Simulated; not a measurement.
Geometry relaxation of Zr$_{4}$S$_{8}$N (part 1 of 3)

System: Zr$_{4}$S$_{8}$N (slab, 13 atoms in the cell).
Method: DFT PBE+D3(BJ), scalar-relativistic, plane waves, PAW, PAW set soft_1, spin-polarised.

The input holds or restrains some coordinates. Forces given for the steps count only the free coordinates. Figures and captions count atoms from 1; the log counts them from 0 in places.

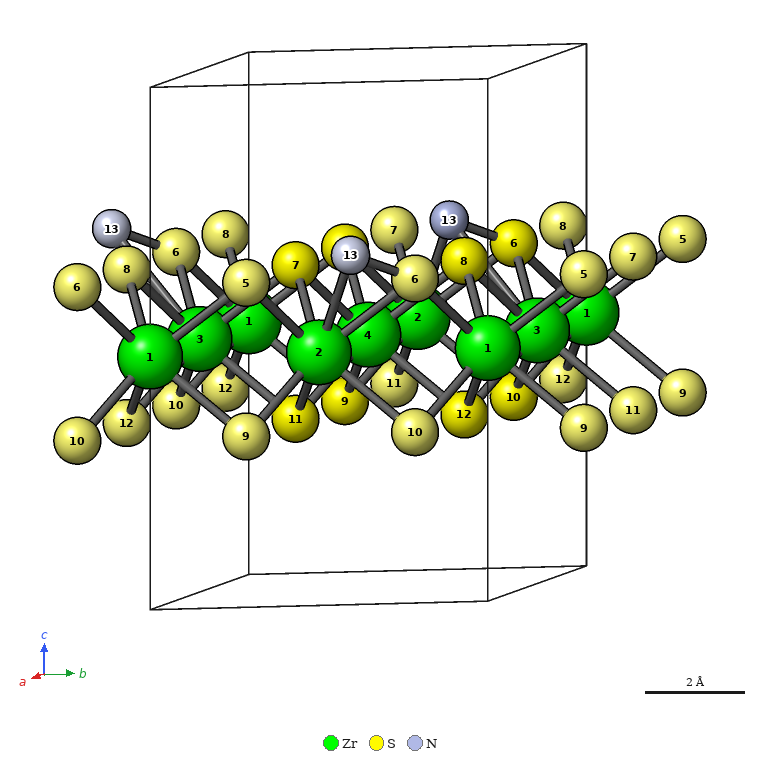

Figure 1. The starting structure (ball-and-stick view of the cell of the calculation, with the vacuum cut short, seen slightly off an axis; neighbours outside the cell are drawn fainter; atoms are numbered from 1 in the order of the input). An atom can appear more than once, as a periodic image.

## The input
```yaml
crystal:
  lattice:
    - [7.0834461591, 1.0e-10, 0.0]
    - [-3.5417230796, 6.1344443201, 0.0]
    - [0.0, 0.0, 18.651411174]
  atoms:
    - { symbol: Zr, position: [0.0, 0.0, 0.2989428272] }
    - { symbol: Zr, position: [0.0, 0.5, 0.2989428272] }
    - { symbol: Zr, position: [0.5, 0.0, 0.2989428272] }
    - { symbol: Zr, position: [0.5, 0.5, 0.2989428272] }
    - { symbol: S, position: [0.1666666667, 0.3333333333, 0.38342467] }
    - { symbol: S, position: [0.1666666667, 0.8333333333, 0.38342467] }
    - { symbol: S, position: [0.6666666667, 0.3333333333, 0.38342467] }
    - { symbol: S, position: [0.6666666667, 0.8333333333, 0.38342467] }
    - { symbol: S, position: [0.1666666667, 0.3333333333, 0.2144609844] }
    - { symbol: S, position: [0.1666666667, 0.8333333333, 0.2144609844] }
    - { symbol: S, position: [0.6666666667, 0.3333333333, 0.2144609844] }
    - { symbol: S, position: [0.6666666667, 0.8333333333, 0.2144609844] }
    - { symbol: "N", position: [0.25, 0.6666666667, 0.4137360564], spin: 3.0 }
basis:
  ecutwfc: 420
kpoints:
  mp_grid: { grid: [6, 6, 1] }
hamiltonian:
  xc: pbe
  pseudopotentials: { kind: paw, paw: { folder: soft_1 } }
  dispersion: d3bj
scf:
  occupations: { method: gaussian, width: 0.05 }
output:
  forces: true
  eigenvalues: true
  populations: true
magnetization:
  spin_polarized: true
relax:
  adjacent_minimum: "off"
  f_tol: 0.025
  max_steps: 16
  constraints:
    - { sites: [0, 1, 2, 3, 4, 5, 6, 7, 8, 9, 10, 11] }
    - { sites: [12], fix: xy }
efield:
  axis: 3
  dipole_correction: true
  ramp_width: 0.04
```

Run on 4 threads of AMD EPYC (Zen 5), 32 GiB of memory available, shared host.

Command:
```bash
dft run input.yaml --threads 4 --pin off --max-ram 12288MiB --backend cpu --events-out ev --progress --plain --runs-dir out
```

## What the program printed
```
Engine: dft, x86_64-unknown-linux-gnu
Pseudopotentials: kind: paw
Pseudopotential: Zr, paw, valence charge 12, recommended cutoff 420 eV (normal), [file]
Pseudopotential: S, paw, valence charge 6, recommended cutoff 420 eV (normal), [file]
Pseudopotential: N, paw, valence charge 5, recommended cutoff 420 eV (normal), [file]
Functional definition: PBE
  parameter kappa = 0.804
  parameter beta = 0.06672455060314922
  exchange = pbe_x(kappa = kappa, mu = beta*pi^2/3)
  correlation = pbe_c(beta = beta)
Crystal: 13 atoms, lattice volume = 810.460 Å³
Basis set: ecut = 420 eV, 15849 PW (Γ), exchange–correlation on 96×96×250 points (8 copies of the dense FFT grid, shifted against one another)
Bands: 65, of which v1, the nominal top of the filled ones, is band 51 counted from 1 (50 counted from 0)
Symmetry: 1 space group operations
k-points: 20 of 36 (time reversal used)
Non-local potential: Zr, projectors of the file, l = 0: 3, l = 1: 2, l = 2: 2, l = 3: 1
Non-local potential: S, projectors of the file, l = 0: 2, l = 1: 2, l = 2: 1
Non-local potential: N, projectors of the file, l = 0: 2, l = 1: 2, l = 2: 1
PAW form: soft (Blöchl's): semilocal exchange-correlation on the pseudo side does not see the compensation charge
PAW one-centre angular grid: Zr, 590 points (default); XC on 64 Gauss nodes
PAW one-centre angular grid: S, 110 points (default); XC on 64 Gauss nodes
PAW one-centre angular grid: N, 110 points (default); XC on 64 Gauss nodes
Initial density: superposition of atomic densities (neutral atoms: chi_scale 0, normalization atom)
Starting moments: Σ|m| = 3 μB on 1 of 13 sites
Initial wavefunctions: pseudopotential atomic-orbital guess
Functional: x = pbe(κ = 0.804, μ = 0.2195149727645171), c = pbe(β = 0.06672455060314922)
SCF iter   1: F=—  HF=-24352.322709 eV  |F-HF|=—  |Δ(HF+E_count)|=         —  Δρ=1.92e-2 (↑1.92e-2 ↓1.91e-2)  dr2=1.10e1  dr2_m=1.29e0  M=1.001 μB ∫|m|=2.013 μB  β_m=0.45  ethr=3.10e-3  p=-0.000 e·Å  D=-2.92e-7 V/Å  ΔV_dip=0.00 eV  dr2_dipole=2.11e-1  V_vac-E_F(+/−)=6.73/6.73 eV  ⟨swp⟩=8.4  Hψ=13960  notcnv=0  defer=57
Mixer restart at iter 1: flushing history
efield: sawtooth ramp at fractional position 0.7941 (placed from the atoms, in the widest stretch of the axis that holds none; the zero of the levels goes with the place), width 0.0400; the density the first Hamiltonian is built on has a dipole p = -0.000 e·Å; the dipole correction subtracts the counter field D = -2.92e-7 V/Å, which shifts the + side's vacuum level by +0.00 eV against the − side's; the planar-averaged density in the ramp window peaks in size at 2.7e-7 e/Å³
preconditioner: auto → LDOS  [metal: Δε(μ)=0.017 eV  Ē_g=8.245 eV  σ=0.050 eV  W_gap=0.19  n_scr=94 (ndim 8)  ℏωp=10.8 eV  f_vac=0.625  D(μ)=3.44/eV (n_scr^D=4)]
spin=Collinear: LDOS preconditioning applied to the charge; magnetization (m = ρ↑ − ρ↓) channel mixes plain (no charge-response kernel on spin).
SCF iter   2: F=—  HF=-24350.791484 eV  |F-HF|=—  |Δ(HF+E_count)|=    1.53e0  Δρ=1.22e-2 (↑1.22e-2 ↓1.18e-2)  dr2=2.61e0  dr2_m=6.09e-1  M=1.000 μB ∫|m|=1.854 μB  β_m=0.45  ethr=3.10e-3  p=0.086 e·Å  D=1.92e-2 V/Å  ΔV_dip=-0.36 eV  dr2_dipole=9.85e-3  V_vac-E_F(+/−)=6.11/6.47 eV  ⟨swp⟩=3.0  Hψ=4673  notcnv=0  defer=364
density mixer auto → msr1: a metal under ldos (density of states about μ 0.65 of a free-electron gas's, 94 screened modes)
SCF iter   3: F=—  HF=-24351.045518 eV  |F-HF|=—  |Δ(HF+E_count)|=   2.54e-1  Δρ=5.88e-3 (↑5.88e-3 ↓4.93e-3)  dr2=1.79e-1  dr2_m=1.54e-1  M=0.767 μB ∫|m|=1.556 μB  β_m=0.66  ethr=2.59e-3  p=0.070 e·Å  D=1.56e-2 V/Å  ΔV_dip=-0.29 eV  dr2_dipole=9.53e-4  V_vac-E_F(+/−)=5.86/6.16 eV  ⟨swp⟩=2.5  Hψ=3891  notcnv=0  defer=364
SCF iter   4: F=—  HF=-24351.362762 eV  |F-HF|=—  |Δ(HF+E_count)|=         —  Δρ=3.84e-3 (↑3.76e-3 ↓3.84e-3)  dr2=5.12e-2  dr2_m=1.01e-1  M=0.391 μB ∫|m|=0.956 μB  β_m=0.66  ethr=1.77e-4  p=0.080 e·Å  D=1.79e-2 V/Å  ΔV_dip=-0.33 eV  dr2_dipole=4.53e-3  V_vac-E_F(+/−)=5.82/6.16 eV  ⟨swp⟩=3.2  Hψ=4746  notcnv=0  defer=361
SCF iter   5: F=—  HF=-24351.331590 eV  |F-HF|=—  |Δ(HF+E_count)|=   3.12e-2  Δρ=1.74e-3 (↑1.48e-3 ↓1.74e-3)  dr2=1.21e-2  dr2_m=1.70e-2  M=0.313 μB ∫|m|=0.772 μB  β_m=0.83  ethr=5.07e-5  p=0.047 e·Å  D=1.04e-2 V/Å  ΔV_dip=-0.19 eV  dr2_dipole=5.03e-4  V_vac-E_F(+/−)=5.91/6.10 eV  ⟨swp⟩=2.5  Hψ=4456  notcnv=0  defer=361
SCF iter   6: F=—  HF=-24351.343058 eV  |F-HF|=—  |Δ(HF+E_count)|=   1.15e-2  Δρ=1.13e-3 (↑1.13e-3 ↓1.13e-3)  dr2=1.38e-2  dr2_m=8.28e-3  M=0.233 μB ∫|m|=0.565 μB  β_m=0.80  ethr=1.20e-5  p=0.068 e·Å  D=1.53e-2 V/Å  ΔV_dip=-0.28 eV  dr2_dipole=1.48e-3  V_vac-E_F(+/−)=5.85/6.13 eV  ⟨swp⟩=2.8  Hψ=4802  notcnv=0  defer=361
SCF iter   7: F=—  HF=-24351.343091 eV  |F-HF|=—  |Δ(HF+E_count)|=   3.23e-5  Δρ=5.97e-4 (↑5.97e-4 ↓5.38e-4)  dr2=9.82e-4  dr2_m=2.29e-3  M=0.182 μB ∫|m|=0.420 μB  β_m=0.89  ethr=1.20e-5  p=0.055 e·Å  D=1.23e-2 V/Å  ΔV_dip=-0.23 eV  dr2_dipole=3.28e-5  V_vac-E_F(+/−)=5.89/6.12 eV  ⟨swp⟩=2.0  Hψ=4057  notcnv=0  defer=361
SCF iter   8: F=—  HF=-24351.344550 eV  |F-HF|=—  |Δ(HF+E_count)|=   1.46e-3  Δρ=2.54e-4 (↑2.54e-4 ↓2.27e-4)  dr2=1.45e-4  dr2_m=4.10e-4  M=0.134 μB ∫|m|=0.283 μB  β_m=0.94  ethr=9.72e-7  p=0.054 e·Å  D=1.21e-2 V/Å  ΔV_dip=-0.23 eV  dr2_dipole=9.05e-7  V_vac-E_F(+/−)=5.90/6.12 eV  ⟨swp⟩=3.0  Hψ=5923  notcnv=0  defer=361
SCF iter   9: F=—  HF=-24351.345178 eV  |F-HF|=—  |Δ(HF+E_count)|=   6.28e-4  Δρ=1.37e-4 (↑1.37e-4 ↓1.24e-4)  dr2=2.30e-4  dr2_m=1.04e-4  M=0.096 μB ∫|m|=0.184 μB  β_m=0.97  ethr=1.43e-7  p=0.054 e·Å  D=1.21e-2 V/Å  ΔV_dip=-0.23 eV  dr2_dipole=5.01e-7  V_vac-E_F(+/−)=5.90/6.13 eV  ⟨swp⟩=3.8  Hψ=6371  notcnv=0  defer=361
SCF iter  10: F=—  HF=-24351.345352 eV  |F-HF|=—  |Δ(HF+E_count)|=   1.74e-4  Δρ=8.79e-5 (↑7.64e-5 ↓8.79e-5)  dr2=9.32e-5  dr2_m=4.04e-5  M=0.078 μB ∫|m|=0.138 μB  β_m=0.97  ethr=1.43e-7  p=0.054 e·Å  D=1.20e-2 V/Å  ΔV_dip=-0.22 eV  dr2_dipole=1.61e-7  V_vac-E_F(+/−)=5.90/6.12 eV  ⟨swp⟩=3.0  Hψ=5633  notcnv=0  defer=361
SCF iter  11: F=—  HF=-24351.345421 eV  |F-HF|=—  |Δ(HF+E_count)|=   6.93e-5  Δρ=5.11e-5 (↑5.11e-5 ↓4.79e-5)  dr2=3.40e-5  dr2_m=1.48e-5  M=0.059 μB ∫|m|=0.096 μB  β_m=0.93  ethr=9.23e-8  p=0.054 e·Å  D=1.21e-2 V/Å  ΔV_dip=-0.23 eV  dr2_dipole=2.93e-6  V_vac-E_F(+/−)=5.90/6.13 eV  ⟨swp⟩=3.0  Hψ=5477  notcnv=0  defer=362
SCF iter  12: F=—  HF=-24351.345461 eV  |F-HF|=—  |Δ(HF+E_count)|=   4.01e-5  Δρ=3.52e-5 (↑3.52e-5 ↓3.34e-5)  dr2=2.86e-5  dr2_m=6.54e-6  M=0.043 μB ∫|m|=0.066 μB  β_m=0.82  ethr=3.36e-8  p=0.054 e·Å  D=1.20e-2 V/Å  ΔV_dip=-0.22 eV  dr2_dipole=1.07e-6  V_vac-E_F(+/−)=5.90/6.12 eV  ⟨swp⟩=3.0  Hψ=5348  notcnv=0  defer=362
SCF iter  13: F=—  HF=-24351.345473 eV  |F-HF|=—  |Δ(HF+E_count)|=   1.19e-5  Δρ=2.39e-5 (↑2.23e-5 ↓2.39e-5)  dr2=2.39e-6  dr2_m=3.70e-6  M=0.030 μB ∫|m|=0.043 μB  β_m=0.91  ethr=2.84e-8  p=0.054 e·Å  D=1.21e-2 V/Å  ΔV_dip=-0.23 eV  dr2_dipole=3.92e-7  V_vac-E_F(+/−)=5.90/6.13 eV  ⟨swp⟩=3.0  Hψ=4895  notcnv=0  defer=362
SCF iter  14: F=—  HF=-24351.345488 eV  |F-HF|=—  |Δ(HF+E_count)|=   1.48e-5  Δρ=1.30e-5 (↑1.30e-5 ↓1.23e-5)  dr2=2.10e-6  dr2_m=9.71e-7  M=0.012 μB ∫|m|=0.016 μB  β_m=0.94  ethr=2.37e-9  p=0.054 e·Å  D=1.20e-2 V/Å  ΔV_dip=-0.22 eV  dr2_dipole=5.34e-8  V_vac-E_F(+/−)=5.90/6.12 eV  ⟨swp⟩=4.0  Hψ=7299  notcnv=0  defer=362
SCF iter  15: F=—  HF=-24351.345491 eV  |F-HF|=—  |Δ(HF+E_count)|=   3.11e-6  Δρ=7.10e-6 (↑6.65e-6 ↓7.10e-6)  dr2=9.00e-7  dr2_m=2.60e-7  M=0.001 μB ∫|m|=0.004 μB  β_m=0.93  ethr=2.08e-9  p=0.054 e·Å  D=1.21e-2 V/Å  ΔV_dip=-0.23 eV  dr2_dipole=6.09e-9  V_vac-E_F(+/−)=5.90/6.13 eV  ⟨swp⟩=4.0  Hψ=6733  notcnv=0  defer=362
SCF iter  16: F=—  HF=-24351.345492 eV  |F-HF|=—  |Δ(HF+E_count)|=   7.81e-7  Δρ=3.83e-6 (↑3.83e-6 ↓3.34e-6)  dr2=1.99e-7  dr2_m=7.52e-8  M=-0.000 μB ∫|m|=0.003 μB  β_m=0.93  ethr=8.91e-10  p=0.054 e·Å  D=1.21e-2 V/Å  ΔV_dip=-0.22 eV  dr2_dipole=2.88e-9  V_vac-E_F(+/−)=5.90/6.12 eV  ⟨swp⟩=2.0  Hψ=4466  notcnv=0  defer=362
SCF iter  17: F=-24351.345492 eV  HF=-24351.345492 eV  |F-HF|=1.27e-7  |Δ(HF+E_count)|=   1.56e-7  Δρ=2.03e-6 (↑1.90e-6 ↓2.03e-6)  dr2=1.76e-7  dr2_m=1.42e-8  M=0.000 μB ∫|m|=0.001 μB  ethr=1.97e-10  p=0.054 e·Å  D=1.20e-2 V/Å  ΔV_dip=-0.22 eV  dr2_dipole=1.29e-8  V_vac-E_F(+/−)=5.90/6.12 eV  ⟨swp⟩=12.2  Hψ=13912  notcnv=0
WARN: the starting moments were not kept: the SCF closed with an absolute magnetisation of 8.8e-4 μB, where they sum to 3 μB in size (1 site). That is at most 0.1 of that sum. Measured as dr2_m measures the in/out step, that magnetisation stands 6.7e-8 eV from none, at or under the dr2_threshold of 1.6e-5 eV: it is no larger than a step whose dr2_m would equal this threshold. The system may hold no moment; this SCF shows only that its start led to no more than that. To try another start: raise the starting moments (crystal.atoms[].spin, magnetization.per_species, magnetization.initial_magnetization, or on a non-collinear deck that types none of these the spinor_matrix: blocks that start its atoms; where the total moment is fixed, keep their sum and leave initial_magnetization as it is; typed ones take the place of any that the run laid by itself, positive ones on a crystal's lanthanoids without a Hubbard term where scf.initial_density.shell_occupations: [] is typed) or, if the notice of its spin-set hold's release reads "site moments contracting" or "site moments show no strong build", lengthen the hold (scf.mixing.spin_hold: { on: { confirm: 4 } }). Each may lead to a state that holds a moment. A second SCF, from the converged charge density, with the starting moments and any scf.initial_density.shell_occupations laid on it anew, would have followed, and was not run: the deck does not ask for one (magnetization.retry_lost_moments is false, the default). To let it run, set magnetization.retry_lost_moments: true and run the deck again, where that key's refused combinations let it; where memory then withholds it, that run's warning says so.
SCF 1 converged in 17 iterations: F = -24351.345492 eV  dr2 = 1.76e-7
  greatest PAW one-centre occupation: 0.997 electrons in one spin orbital (limit 2), on the Zr atom at site 3 (counted from 0), in its partial waves of l = 0
relax step   1: F+E_penalty+E_count = -24351.34549208 eV  Δ(F+E_penalty+E_count) = +0.000e0 eV  max|allowed force component| = 1.306e0 eV/Å  Δτ_max = 0.0000 Å  (17 SCF iters, dr2 threshold 1.56e-5 eV, accepted)
Initial density: handed on by an earlier stage of this run
Starting moments: Σ|m| = 3 μB on 1 of 13 sites; this step starts from the density that it was given
Initial wavefunctions: those handed on with the density
iter 1 solved again at ethr=4.81e-5 eV; its pass at ethr=3.10e-3 eV (dr2=4.86e-2 eV) is discarded
```

The PBE+D3(BJ) relaxation behind this (13 atoms in its input) took 3.1 min of wall time on 4 threads of AMD EPYC 9R45 (Zen 5). The machine was shared, and the program was a development build.
